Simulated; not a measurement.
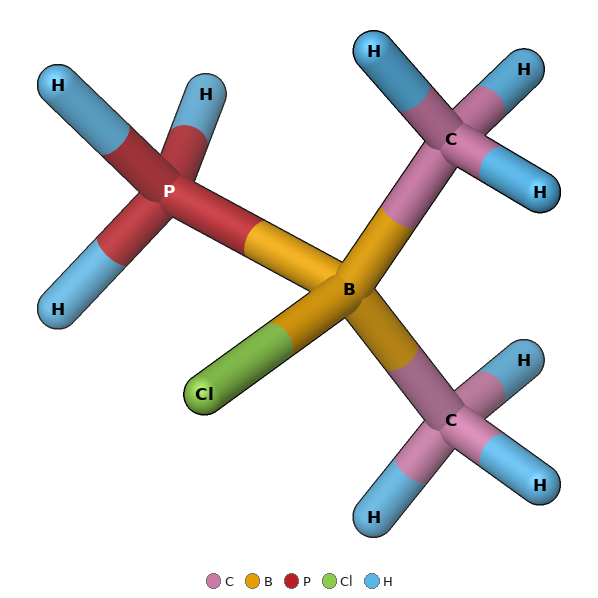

Starting geometry of the run.

Input:

```yaml
crystal:
  periodic: [false, false, false]
  atoms:
    - {symbol: C, position_ang: [-1.434104, 0.784484, 0.181846]}
    - {symbol: B, position_ang: [0.090773, 0.428302, -0.133959]}
    - {symbol: C, position_ang: [1.136644, 0.518186, 1.070156]}
    - {symbol: P, position_ang: [0.156419, -1.430531, -0.881880]}
    - {symbol: Cl, position_ang: [0.719735, 1.287249, -1.696974]}
    - {symbol: H, position_ang: [-1.486061, 1.837301, 0.478924]}
    - {symbol: H, position_ang: [-2.107093, 0.664114, -0.671692]}
    - {symbol: H, position_ang: [-1.833449, 0.198946, 1.017333]}
    - {symbol: H, position_ang: [2.154495, 0.222629, 0.800829]}
    - {symbol: H, position_ang: [1.188018, 1.560247, 1.403075]}
    - {symbol: H, position_ang: [0.825760, -0.076640, 1.936127]}
    - {symbol: H, position_ang: [-0.225867, -2.552370, -0.111455]}
    - {symbol: H, position_ang: [1.423564, -1.841635, -1.328783]}
    - {symbol: H, position_ang: [-0.621835, -1.629481, -2.034746]}
basis:
  gaussian: {orbitals: "6-31G*"}
hamiltonian: {xc: {name: BLYP}}
md: {timestep: 1 fs, n_steps: 30, ensemble: nvt_langevin, temperature: 500, initial_velocities: maxwell_boltzmann, friction: 0.01, seed: 477}
```

Command:

```sh
dft run in.yaml --threads 4 --pin off --events-out ev --progress --plain --max-ram 10444MiB
```

Output (its end):

```
mean field -24705.40894136 eV, -907.9070326675 hartree, gradient 1.6e-5 eV, S^2 0.000000; 1 other end points of the search recorded, 0 dependent functions left out
the calculation of the forces begins
reference -24705.40929388 eV, -907.9070456221 hartree; 29, 29 occupied and 72, 72 virtual orbitals, 1320 factors
md step    30: t =    30.00 fs  T =   302.9 K  F+E_penalty+E_count = -24705.40894136 eV  E_kin = 0.548071 eV  (29 SCF iters)
Total energy: -24705.40929388 eV, -907.9070456221 hartree
Atom 0 at    -1.441609     0.925354     0.308041 Å, force    -1.077424    -1.362926    -0.222568 eV/Å
Atom 1 at     0.090666     0.529526    -0.042128 Å, force    -0.996911     0.145942    -0.414902 eV/Å
Atom 2 at     1.049352     0.530346     1.203682 Å, force     1.387640    -2.098445    -0.356693 eV/Å
Atom 3 at     0.220386    -1.424255    -0.996074 Å, force     0.563407    -0.286646     1.564638 eV/Å
Atom 4 at     0.735120     1.312356    -1.744241 Å, force     0.019591     0.250840     0.496039 eV/Å
Atom 5 at    -1.657023     1.652272     1.098154 Å, force     0.769823     0.346861     0.398669 eV/Å
Atom 6 at    -2.052400     1.306258    -0.524314 Å, force     0.004958    -0.296078    -0.344600 eV/Å
Atom 7 at    -1.970608    -0.003793     0.714650 Å, force     0.273002     0.663301    -0.459340 eV/Å
Atom 8 at     2.095475     0.377244     0.794515 Å, force    -0.481701    -0.209293     0.799460 eV/Å
Atom 9 at     1.054394     1.560727     1.545021 Å, force    -0.169564     0.270340     1.002986 eV/Å
Atom 10 at     0.778374    -0.348660     1.984038 Å, force     0.596149     2.222020    -1.241095 eV/Å
Atom 11 at     0.025844    -2.679738    -0.269615 Å, force     0.185002     0.420877    -0.259593 eV/Å
Atom 12 at     1.506704    -1.684529    -1.610632 Å, force    -0.763984     0.042731     0.031325 eV/Å
Atom 13 at    -0.767963    -1.644529    -1.933938 Å, force    -0.309986    -0.109523    -0.994328 eV/Å
Dipole moment:    -0.112359    -0.831399     0.083520 e Å
```

The run converged.

A run of the calculation behind this (14 atoms in its input) needed 63 s of wall time on 4 threads of Arm Neoverse N1. The host was shared, and the program was a development build.
